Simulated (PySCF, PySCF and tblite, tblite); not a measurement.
# C5H9N: conformers and averaged spectra, part 2 of 4

PySCF and tblite. Atoms count from 0. Earlier steps stand in the parts before.

### 9 Shieldings, conformer 1: PBE0/pcSseg-1 in chloroform

The job: settings as JSON, then the geometry in Å.

```
{"job": {"xc": "PBE0", "basis": "pcSseg-1", "solvent": "chloroform", "kind": "nmr", "pop": true}, "charge": 0, "multiplicity": 1}
C      2.118281     0.268213     0.067258
C      0.696477    -0.047556    -0.366707
C     -0.264279    -0.187399     0.805363
C     -1.704538    -0.496382     0.388073
C     -2.310509     0.570280    -0.401489
N     -2.769904     1.431309    -1.023450
H      2.522819    -0.518480     0.724550
H      2.792047     0.357342    -0.797878
H      2.164000     1.218440     0.622726
H      0.329093     0.743158    -1.043571
H      0.684045    -0.980693    -0.957194
H     -0.254068     0.735359     1.409528
H      0.074087    -0.997802     1.472662
H     -1.743003    -1.424088    -0.206765
H     -2.338963    -0.663713     1.273277
```

The program printed:

```text
coarse grid: 12072 points
cycle   1  E = -250.2752860096  dE =  4.540e-01  |g| = 4.541e-01  |ddm| = 3.286e+00
cycle   2  E = -250.1831295649  dE =  9.216e-02  |g| = 8.040e-01  |ddm| = 9.815e-01
cycle   3  E = -250.3232419682  dE = -1.401e-01  |g| = 1.353e-01  |ddm| = 6.010e-01
cycle   4  E = -250.3273988931  dE = -4.157e-03  |g| = 3.286e-02  |ddm| = 1.101e-01
cycle   5  E = -250.3276384947  dE = -2.396e-04  |g| = 7.040e-03  |ddm| = 2.874e-02
cycle   6  E = -250.3276504663  dE = -1.197e-05  |g| = 1.306e-03  |ddm| = 6.812e-03
cycle   7  E = -250.3276508288  dE = -3.625e-07  |g| = 3.727e-04  |ddm| = 1.098e-03
final grid: 115384 points
cycle   8  E = -250.3633151163  dE = -2.860e-05  |g| = 7.006e-03  |ddm| = 2.386e-02
cycle   9  E = -250.3633127343  dE =  2.382e-06  |g| = 7.680e-03  |ddm| = 1.161e-02
cycle  10  E = -250.3633279109  dE = -1.518e-05  |g| = 5.119e-04  |ddm| = 6.027e-03
cycle  11  E = -250.3633279620  dE = -5.108e-08  |g| = 2.269e-04  |ddm| = 5.593e-04
cycle  12  E = -250.3633279700  dE = -8.003e-09  |g| = 1.150e-04  |ddm| = 1.943e-04
cycle  13  E = -250.3633279729  dE = -2.897e-09  |g| = 1.608e-05  |ddm| = 7.628e-05
cycle  14  E = -250.3633279729  dE = -5.497e-11  |g| = 3.733e-06  |ddm| = 1.316e-05
converged SCF energy = -250.3633279729

GIAO shielding tensors (ppm)
atom      isotropic    diamagn.    paramagn.     s11        s22        s33       span
  0 C      169.020     245.952     -76.931    158.129    162.336    186.595     28.466
  1 C      159.595     249.256     -89.661    146.635    160.728    171.421     24.786
  2 C      154.389     248.993     -94.604    141.351    153.250    168.565     27.214
  3 C      165.853     248.754     -82.902    151.267    167.450    178.841     27.574
  4 C       55.069     260.190    -205.120    -65.848    -60.162    291.218    357.066
  5 N      -22.223     341.414    -363.636   -190.204   -180.780    304.315    494.519
  6 H       30.325      29.127       1.198     26.178     28.299     36.498     10.320
  7 H       29.968      28.367       1.601     25.388     27.275     37.242     11.854
  8 H       30.331      29.542       0.789     26.126     28.492     36.374     10.248
  9 H       29.643      33.223      -3.580     24.408     30.282     34.239      9.831
 10 H       30.118      32.225      -2.107     25.220     29.818     35.316     10.096
 11 H       29.856      32.070      -2.214     25.389     29.730     34.450      9.061
 12 H       29.873      31.526      -1.653     24.947     29.322     35.349     10.402
 13 H       29.048      28.497       0.551     24.763     27.620     34.761      9.998
 14 H       28.701      26.336       2.364     23.338     27.239     35.525     12.187
```

Run time: 18 s. Hardware: 1 thread of AMD EPYC 7B13, shared host; peak memory 0.84 GiB.

Key values: HOMO -9.15 eV, LUMO 0.71 eV; dipole 4.86 D.

Orbitals, density, ELF and potential are computed afterwards from the orbital file.

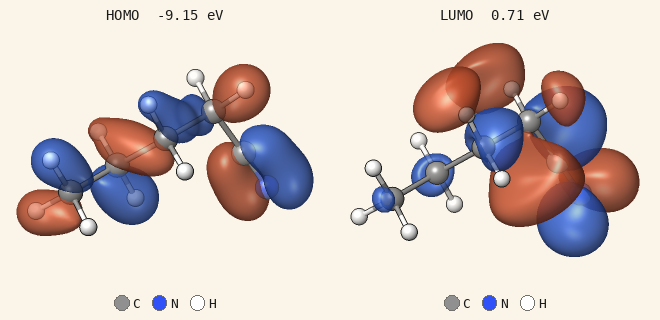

PBE0/pcSseg-1 orbitals near the gap, drawn at the value that encloses 70 % of each; the two colours are the two signs.

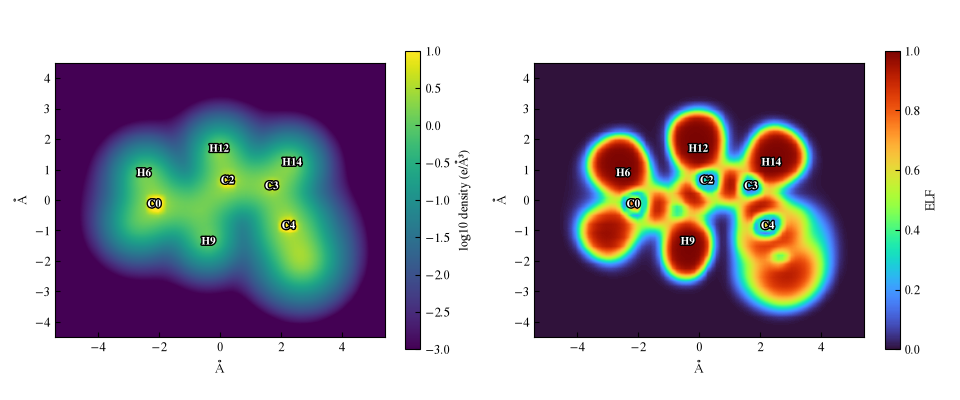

Density (left) and ELF (right) in a plane through or near 8 of the atoms.

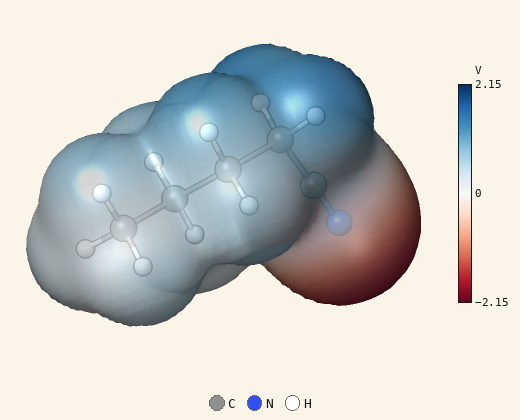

The potential that a unit positive charge feels on the 0.002 e/bohr³ surface, from -2.15 V near N5 to 1.45 V near H14.

### 10 Single-point energy, conformer 1: PBE0/def2-TZVP in chloroform

Changed since step 9:

```diff
@@ -1,2 +1,2 @@
-{"job": {"xc": "PBE0", "basis": "pcSseg-1", "solvent": "chloroform", "kind": "nmr", "pop": true}, "charge": 0, "multiplicity": 1}
+{"job": {"xc": "PBE0", "basis": "def2-TZVP", "solvent": "chloroform", "kind": "sp"}, "charge": 0, "multiplicity": 1}
 C      2.118281     0.268213     0.067258
```

The program printed:

```text
coarse grid: 12072 points
cycle   1  E = -250.4424620391  dE =  4.427e-01  |g| = 4.744e-01  |ddm| = 2.705e+00
cycle   2  E = -250.3479451883  dE =  9.452e-02  |g| = 8.216e-01  |ddm| = 1.231e+00
cycle   3  E = -250.4928441668  dE = -1.449e-01  |g| = 1.503e-01  |ddm| = 8.593e-01
cycle   4  E = -250.4977457918  dE = -4.902e-03  |g| = 4.027e-02  |ddm| = 1.134e-01
cycle   5  E = -250.4981072746  dE = -3.615e-04  |g| = 8.328e-03  |ddm| = 3.644e-02
cycle   6  E = -250.4981237720  dE = -1.650e-05  |g| = 1.441e-03  |ddm| = 9.038e-03
cycle   7  E = -250.4981242145  dE = -4.425e-07  |g| = 4.248e-04  |ddm| = 1.466e-03
final grid: 115384 points
cycle   8  E = -250.4834493658  dE = -6.661e-05  |g| = 7.115e-03  |ddm| = 8.423e-02
cycle   9  E = -250.4834472629  dE =  2.103e-06  |g| = 7.546e-03  |ddm| = 1.228e-02
cycle  10  E = -250.4834615972  dE = -1.433e-05  |g| = 6.053e-04  |ddm| = 5.567e-03
cycle  11  E = -250.4834616560  dE = -5.883e-08  |g| = 3.691e-04  |ddm| = 9.420e-04
cycle  12  E = -250.4834616789  dE = -2.284e-08  |g| = 1.617e-04  |ddm| = 3.801e-04
cycle  13  E = -250.4834616846  dE = -5.685e-09  |g| = 2.272e-05  |ddm| = 9.798e-05
cycle  14  E = -250.4834616847  dE = -1.097e-10  |g| = 5.216e-06  |ddm| = 1.897e-05
converged SCF energy = -250.4834616847
```

It took 12 s on 1 thread of AMD EPYC 7B13, shared host; peak memory 0.95 GiB.

Key values: HOMO -9.10 eV, LUMO 0.63 eV; dipole 4.97 D.

### 11 Shieldings, conformer 2: PBE0/pcSseg-1 in chloroform

The job: settings as JSON, then the geometry in Å.

```
{"job": {"xc": "PBE0", "basis": "pcSseg-1", "solvent": "chloroform", "kind": "nmr", "pop": false}, "charge": 0, "multiplicity": 1}
C     -2.194474     0.165468    -0.130265
C     -0.925297    -0.135146     0.649949
C      0.341000     0.104253    -0.159102
C      1.607626    -0.201503     0.642245
C      2.833525     0.024861    -0.112367
N      3.796149     0.210658    -0.727290
H     -3.093192    -0.017233     0.477220
H     -2.222013     1.216641    -0.458543
H     -2.267984    -0.463252    -1.031816
H     -0.894011     0.483484     1.564150
H     -0.940839    -1.183242     0.997626
H      0.375055     1.151177    -0.504086
H      0.329499    -0.517589    -1.069712
H      1.646622     0.419938     1.552670
H      1.603921    -1.250528     0.982685
```

The program printed:

```text
coarse grid: 12072 points
cycle   1  E = -250.2752803112  dE =  4.550e-01  |g| = 4.540e-01  |ddm| = 3.317e+00
cycle   2  E = -250.1814525819  dE =  9.383e-02  |g| = 8.091e-01  |ddm| = 1.015e+00
cycle   3  E = -250.3232594106  dE = -1.418e-01  |g| = 1.321e-01  |ddm| = 6.298e-01
cycle   4  E = -250.3272275141  dE = -3.968e-03  |g| = 3.275e-02  |ddm| = 1.085e-01
cycle   5  E = -250.3274652356  dE = -2.377e-04  |g| = 7.467e-03  |ddm| = 3.084e-02
cycle   6  E = -250.3274789059  dE = -1.367e-05  |g| = 1.196e-03  |ddm| = 7.255e-03
cycle   7  E = -250.3274791962  dE = -2.902e-07  |g| = 4.187e-04  |ddm| = 1.091e-03
final grid: 115384 points
cycle   8  E = -250.3633439513  dE = -2.938e-05  |g| = 6.934e-03  |ddm| = 2.371e-02
cycle   9  E = -250.3633419248  dE =  2.026e-06  |g| = 7.531e-03  |ddm| = 1.145e-02
cycle  10  E = -250.3633564691  dE = -1.454e-05  |g| = 4.808e-04  |ddm| = 5.870e-03
cycle  11  E = -250.3633565258  dE = -5.664e-08  |g| = 9.401e-05  |ddm| = 5.145e-04
cycle  12  E = -250.3633565276  dE = -1.768e-09  |g| = 4.254e-05  |ddm| = 8.679e-05
cycle  13  E = -250.3633565279  dE = -3.385e-10  |g| = 1.808e-05  |ddm| = 3.884e-05
converged SCF energy = -250.3633565279

GIAO shielding tensors (ppm)
atom      isotropic    diamagn.    paramagn.     s11        s22        s33       span
  0 C      168.912     245.666     -76.754    157.738    162.451    186.547     28.809
  1 C      158.249     247.474     -89.225    146.094    156.016    172.638     26.544
  2 C      153.299     249.895     -96.596    134.861    150.968    174.067     39.206
  3 C      166.209     247.995     -81.786    148.206    165.569    184.851     36.645
  4 C       55.078     258.109    -203.031    -66.412    -61.018    292.663    359.075
  5 N      -19.536     340.971    -360.507   -181.086   -181.028    303.506    484.591
  6 H       30.020      27.498       2.522     25.459     27.220     37.380     11.922
  7 H       30.295      29.278       1.018     26.161     28.477     36.248     10.086
  8 H       30.296      29.360       0.937     26.162     28.480     36.248     10.086
  9 H       30.079      31.077      -0.997     25.126     30.044     35.069      9.943
 10 H       30.074      31.166      -1.092     25.120     30.036     35.066      9.946
 11 H       29.803      32.681      -2.879     25.228     30.331     33.849      8.621
 12 H       29.803      32.769      -2.966     25.234     30.319     33.855      8.621
 13 H       29.059      27.809       1.250     24.016     28.991     34.171     10.155
 14 H       29.059      27.954       1.105     24.021     28.979     34.178     10.158
```

Run time: 11 s. Hardware: 1 thread of AMD EPYC 7B13, shared host; peak memory 0.87 GiB.

This run: HOMO -9.25 eV, LUMO 0.79 eV; dipole 5.06 D.

### 12 Single-point energy, conformer 2: PBE0/def2-TZVP in chloroform

Changed since step 11:

```diff
@@ -1,2 +1,2 @@
-{"job": {"xc": "PBE0", "basis": "pcSseg-1", "solvent": "chloroform", "kind": "nmr", "pop": false}, "charge": 0, "multiplicity": 1}
+{"job": {"xc": "PBE0", "basis": "def2-TZVP", "solvent": "chloroform", "kind": "sp"}, "charge": 0, "multiplicity": 1}
 C     -2.194474     0.165468    -0.130265
```

The program printed:

```text
coarse grid: 12072 points
cycle   1  E = -250.4424541215  dE =  4.434e-01  |g| = 4.743e-01  |ddm| = 2.721e+00
cycle   2  E = -250.3460384241  dE =  9.642e-02  |g| = 8.273e-01  |ddm| = 1.447e+00
cycle   3  E = -250.4928733003  dE = -1.468e-01  |g| = 1.471e-01  |ddm| = 1.035e+00
cycle   4  E = -250.4975736701  dE = -4.700e-03  |g| = 3.981e-02  |ddm| = 1.161e-01
cycle   5  E = -250.4979250084  dE = -3.513e-04  |g| = 8.888e-03  |ddm| = 4.279e-02
cycle   6  E = -250.4979441669  dE = -1.916e-05  |g| = 1.295e-03  |ddm| = 1.126e-02
cycle   7  E = -250.4979445066  dE = -3.398e-07  |g| = 4.823e-04  |ddm| = 1.544e-03
final grid: 115384 points
cycle   8  E = -250.4836876533  dE = -6.603e-05  |g| = 7.110e-03  |ddm| = 8.315e-02
cycle   9  E = -250.4836859446  dE =  1.709e-06  |g| = 7.450e-03  |ddm| = 1.280e-02
cycle  10  E = -250.4836998345  dE = -1.389e-05  |g| = 5.648e-04  |ddm| = 5.726e-03
cycle  11  E = -250.4836999073  dE = -7.285e-08  |g| = 1.829e-04  |ddm| = 8.404e-04
cycle  12  E = -250.4836999153  dE = -7.921e-09  |g| = 3.893e-05  |ddm| = 2.218e-04
cycle  13  E = -250.4836999156  dE = -3.193e-10  |g| = 1.020e-05  |ddm| = 3.459e-05
converged SCF energy = -250.4836999156
```

It took 11 s on 1 thread of AMD EPYC 7B13, shared host; peak memory 0.93 GiB.

This run: HOMO -9.21 eV, LUMO 0.71 eV; dipole 5.20 D.

### 13 Shieldings, conformer 3: PBE0/pcSseg-1 in chloroform

The job: settings as JSON, then the geometry in Å.

```
{"job": {"xc": "PBE0", "basis": "pcSseg-1", "solvent": "chloroform", "kind": "nmr", "pop": false}, "charge": 0, "multiplicity": 1}
C     -1.798461    -0.545502    -0.167258
C     -0.945169     0.712577    -0.238945
C      0.321404     0.670092     0.609491
C      1.319220    -0.398241     0.151647
C      2.545373    -0.401761     0.939171
N      3.512009    -0.386482     1.575319
H     -2.077124    -0.779584     0.872663
H     -2.729373    -0.425604    -0.740912
H     -1.280231    -1.426375    -0.577690
H     -0.672588     0.919415    -1.288768
H     -1.545314     1.577012     0.088794
H      0.060323     0.486868     1.665218
H      0.819276     1.652102     0.581393
H      0.875574    -1.405039     0.213700
H      1.590666    -0.241488    -0.905698
```

The program printed:

```text
coarse grid: 12072 points
cycle   1  E = -250.2742692524  dE =  4.531e-01  |g| = 4.533e-01  |ddm| = 3.310e+00
cycle   2  E = -250.1818567660  dE =  9.241e-02  |g| = 8.049e-01  |ddm| = 1.007e+00
cycle   3  E = -250.3220527904  dE = -1.402e-01  |g| = 1.322e-01  |ddm| = 6.235e-01
cycle   4  E = -250.3259911862  dE = -3.938e-03  |g| = 3.398e-02  |ddm| = 1.085e-01
cycle   5  E = -250.3262486495  dE = -2.575e-04  |g| = 7.350e-03  |ddm| = 3.147e-02
cycle   6  E = -250.3262617589  dE = -1.311e-05  |g| = 1.215e-03  |ddm| = 7.314e-03
cycle   7  E = -250.3262620721  dE = -3.132e-07  |g| = 3.940e-04  |ddm| = 1.248e-03
final grid: 115384 points
cycle   8  E = -250.3623523999  dE = -2.932e-05  |g| = 7.091e-03  |ddm| = 2.342e-02
cycle   9  E = -250.3623496374  dE =  2.762e-06  |g| = 7.878e-03  |ddm| = 1.177e-02
cycle  10  E = -250.3623654323  dE = -1.579e-05  |g| = 5.106e-04  |ddm| = 6.105e-03
cycle  11  E = -250.3623654955  dE = -6.323e-08  |g| = 9.159e-05  |ddm| = 5.603e-04
cycle  12  E = -250.3623654974  dE = -1.828e-09  |g| = 3.459e-05  |ddm| = 9.554e-05
cycle  13  E = -250.3623654976  dE = -2.595e-10  |g| = 1.006e-05  |ddm| = 2.986e-05
converged SCF energy = -250.3623654976

GIAO shielding tensors (ppm)
atom      isotropic    diamagn.    paramagn.     s11        s22        s33       span
  0 C      171.660     247.470     -75.810    157.337    171.651    185.992     28.655
  1 C      160.433     246.059     -85.626    153.405    157.528    170.365     16.960
  2 C      154.966     248.081     -93.115    143.160    151.795    169.943     26.783
  3 C      168.664     248.904     -80.240    150.861    171.483    183.648     32.787
  4 C       54.553     257.946    -203.393    -67.531    -61.616    292.807    360.338
  5 N      -20.073     340.821    -360.894   -182.658   -181.615    304.054    486.712
  6 H       30.608      29.502       1.106     26.650     28.401     36.775     10.125
  7 H       30.127      28.082       2.045     25.610     27.279     37.493     11.882
  8 H       30.295      30.239       0.056     25.473     29.992     35.421      9.949
  9 H       30.088      30.661      -0.573     25.539     28.994     35.731     10.192
 10 H       29.644      29.757      -0.114     24.179     28.416     36.337     12.158
 11 H       29.829      31.237      -1.408     25.623     29.358     34.506      8.883
 12 H       29.465      30.741      -1.276     24.367     29.056     34.973     10.606
 13 H       28.808      29.298      -0.490     22.937     30.067     33.421     10.484
 14 H       29.339      28.653       0.686     24.151     29.127     34.739     10.588
```

Run time: 11 s. Hardware: 1 thread of AMD EPYC 7B13, shared host; peak memory 0.9 GiB.

In short: HOMO -9.12 eV, LUMO 0.83 eV; dipole 5.11 D.

### 14 Single-point energy, conformer 3: PBE0/def2-TZVP in chloroform

Changed since step 13:

```diff
@@ -1,2 +1,2 @@
-{"job": {"xc": "PBE0", "basis": "pcSseg-1", "solvent": "chloroform", "kind": "nmr", "pop": false}, "charge": 0, "multiplicity": 1}
+{"job": {"xc": "PBE0", "basis": "def2-TZVP", "solvent": "chloroform", "kind": "sp"}, "charge": 0, "multiplicity": 1}
 C     -1.798461    -0.545502    -0.167258
```

The program printed:

```text
coarse grid: 12072 points
cycle   1  E = -250.4417061884  dE =  4.414e-01  |g| = 4.735e-01  |ddm| = 2.724e+00
cycle   2  E = -250.3469157567  dE =  9.479e-02  |g| = 8.226e-01  |ddm| = 1.495e+00
cycle   3  E = -250.4919120974  dE = -1.450e-01  |g| = 1.470e-01  |ddm| = 1.075e+00
cycle   4  E = -250.4965603196  dE = -4.648e-03  |g| = 4.116e-02  |ddm| = 1.164e-01
cycle   5  E = -250.4969381623  dE = -3.778e-04  |g| = 8.915e-03  |ddm| = 4.348e-02
cycle   6  E = -250.4969574410  dE = -1.928e-05  |g| = 1.341e-03  |ddm| = 1.142e-02
cycle   7  E = -250.4969578246  dE = -3.836e-07  |g| = 4.675e-04  |ddm| = 1.937e-03
final grid: 115384 points
cycle   8  E = -250.4825450221  dE = -6.633e-05  |g| = 7.244e-03  |ddm| = 9.531e-02
cycle   9  E = -250.4825426335  dE =  2.389e-06  |g| = 7.761e-03  |ddm| = 1.370e-02
cycle  10  E = -250.4825576819  dE = -1.505e-05  |g| = 6.483e-04  |ddm| = 5.942e-03
cycle  11  E = -250.4825577746  dE = -9.279e-08  |g| = 2.266e-04  |ddm| = 1.076e-03
cycle  12  E = -250.4825577811  dE = -6.462e-09  |g| = 1.544e-04  |ddm| = 4.054e-04
cycle  13  E = -250.4825577860  dE = -4.908e-09  |g| = 2.867e-05  |ddm| = 1.186e-04
cycle  14  E = -250.4825577862  dE = -1.763e-10  |g| = 5.501e-06  |ddm| = 2.020e-05
converged SCF energy = -250.4825577862
```

Run time: 12 s. Hardware: 1 thread of AMD EPYC 7B13, shared host; peak memory 0.95 GiB.

This run: HOMO -9.07 eV, LUMO 0.75 eV; dipole 5.25 D.

### 15 Shieldings, conformer 4: PBE0/pcSseg-1 in chloroform

The job: settings as JSON, then the geometry in Å.

```
{"job": {"xc": "PBE0", "basis": "pcSseg-1", "solvent": "chloroform", "kind": "nmr", "pop": false}, "charge": 0, "multiplicity": 1}
C     -1.773924     0.090469    -0.036471
C     -0.661132    -0.846600     0.409440
C      0.552908    -0.142764     1.006413
C      1.283817     0.797684     0.040654
C      1.768033     0.118126    -1.156149
N      2.139691    -0.444916    -2.096853
H     -2.109307     0.738135     0.790078
H     -1.459063     0.743054    -0.865715
H     -2.648524    -0.474641    -0.390148
H     -1.052525    -1.549215     1.163090
H     -0.335603    -1.469276    -0.441670
H      1.269113    -0.894110     1.375226
H      0.247757     0.454682     1.881723
H      0.626963     1.622688    -0.279856
H      2.147385     1.264674     0.540282
```

The program printed:

```text
coarse grid: 12072 points
cycle   1  E = -250.2747814453  dE =  4.510e-01  |g| = 4.524e-01  |ddm| = 3.283e+00
cycle   2  E = -250.1852398230  dE =  8.954e-02  |g| = 7.956e-01  |ddm| = 9.708e-01
cycle   3  E = -250.3222989145  dE = -1.371e-01  |g| = 1.365e-01  |ddm| = 5.931e-01
cycle   4  E = -250.3264850519  dE = -4.186e-03  |g| = 3.442e-02  |ddm| = 1.117e-01
cycle   5  E = -250.3267500095  dE = -2.650e-04  |g| = 6.556e-03  |ddm| = 2.976e-02
cycle   6  E = -250.3267601529  dE = -1.014e-05  |g| = 1.336e-03  |ddm| = 6.461e-03
cycle   7  E = -250.3267605519  dE = -3.990e-07  |g| = 3.441e-04  |ddm| = 1.322e-03
final grid: 115384 points
cycle   8  E = -250.3624795678  dE = -3.174e-05  |g| = 7.351e-03  |ddm| = 2.613e-02
cycle   9  E = -250.3624762170  dE =  3.351e-06  |g| = 8.243e-03  |ddm| = 1.234e-02
cycle  10  E = -250.3624935623  dE = -1.735e-05  |g| = 6.291e-04  |ddm| = 6.453e-03
cycle  11  E = -250.3624936260  dE = -6.363e-08  |g| = 3.470e-04  |ddm| = 6.964e-04
cycle  12  E = -250.3624936492  dE = -2.322e-08  |g| = 1.008e-04  |ddm| = 2.544e-04
cycle  13  E = -250.3624936514  dE = -2.256e-09  |g| = 1.774e-05  |ddm| = 7.366e-05
cycle  14  E = -250.3624936515  dE = -7.060e-11  |g| = 4.166e-06  |ddm| = 1.578e-05
converged SCF energy = -250.3624936515

GIAO shielding tensors (ppm)
atom      isotropic    diamagn.    paramagn.     s11        s22        s33       span
  0 C      172.276     248.132     -75.856    157.801    172.509    186.517     28.716
  1 C      163.087     247.781     -84.695    155.937    162.468    170.855     14.918
  2 C      156.401     247.321     -90.920    147.863    156.210    165.131     17.267
  3 C      169.587     249.899     -80.312    149.926    171.226    187.609     37.683
  4 C       55.772     260.566    -204.794    -64.299    -59.868    291.482    355.781
  5 N      -22.880     341.565    -364.445   -193.650   -182.424    307.433    501.083
  6 H       30.698      29.797       0.901     26.652     28.164     37.279     10.627
  7 H       30.158      31.159      -1.001     25.314     29.923     35.238      9.924
  8 H       30.090      28.876       1.214     25.635     27.234     37.400     11.765
  9 H       29.774      30.261      -0.487     24.298     28.388     36.636     12.338
 10 H       29.669      32.263      -2.595     25.654     28.663     34.689      9.035
 11 H       29.488      30.328      -0.840     24.488     28.136     35.841     11.353
 12 H       29.926      30.572      -0.646     25.292     28.337     36.149     10.857
 13 H       28.771      29.779      -1.008     24.827     27.729     33.756      8.929
 14 H       28.867      26.713       2.153     23.406     27.334     35.860     12.454
```

Run time: 11 s. Hardware: 1 thread of AMD EPYC 7B13, shared host; peak memory 0.89 GiB.

Key values: HOMO -9.18 eV, LUMO 0.72 eV; dipole 4.85 D.

### 16 Single-point energy, conformer 4: PBE0/def2-TZVP in chloroform

Changed since step 15:

```diff
@@ -1,2 +1,2 @@
-{"job": {"xc": "PBE0", "basis": "pcSseg-1", "solvent": "chloroform", "kind": "nmr", "pop": false}, "charge": 0, "multiplicity": 1}
+{"job": {"xc": "PBE0", "basis": "def2-TZVP", "solvent": "chloroform", "kind": "sp"}, "charge": 0, "multiplicity": 1}
 C     -1.773924     0.090469    -0.036471
```

The program printed:

```text
coarse grid: 12072 points
cycle   1  E = -250.4412582999  dE =  4.399e-01  |g| = 4.728e-01  |ddm| = 2.713e+00
cycle   2  E = -250.3495292874  dE =  9.173e-02  |g| = 8.129e-01  |ddm| = 1.217e+00
cycle   3  E = -250.4912190657  dE = -1.417e-01  |g| = 1.512e-01  |ddm| = 8.469e-01
cycle   4  E = -250.4961111962  dE = -4.892e-03  |g| = 4.228e-02  |ddm| = 1.152e-01
cycle   5  E = -250.4965133002  dE = -4.021e-04  |g| = 7.919e-03  |ddm| = 3.782e-02
cycle   6  E = -250.4965280412  dE = -1.474e-05  |g| = 1.488e-03  |ddm| = 8.689e-03
cycle   7  E = -250.4965285344  dE = -4.932e-07  |g| = 4.260e-04  |ddm| = 1.772e-03
final grid: 115384 points
cycle   8  E = -250.4824208707  dE = -6.917e-05  |g| = 7.451e-03  |ddm| = 1.037e-01
cycle   9  E = -250.4824179891  dE =  2.882e-06  |g| = 8.067e-03  |ddm| = 1.449e-02
cycle  10  E = -250.4824342634  dE = -1.627e-05  |g| = 7.449e-04  |ddm| = 6.012e-03
cycle  11  E = -250.4824343464  dE = -8.308e-08  |g| = 4.702e-04  |ddm| = 1.201e-03
cycle  12  E = -250.4824343872  dE = -4.074e-08  |g| = 1.555e-04  |ddm| = 4.321e-04
cycle  13  E = -250.4824343924  dE = -5.256e-09  |g| = 2.563e-05  |ddm| = 1.142e-04
cycle  14  E = -250.4824343926  dE = -1.505e-10  |g| = 5.113e-06  |ddm| = 2.195e-05
converged SCF energy = -250.4824343926
```

It took 13 s on 1 thread of AMD EPYC 7B13, shared host; peak memory 0.92 GiB.

This run: HOMO -9.13 eV, LUMO 0.65 eV; dipole 4.97 D.

(Part 2 of 4 ends here.)
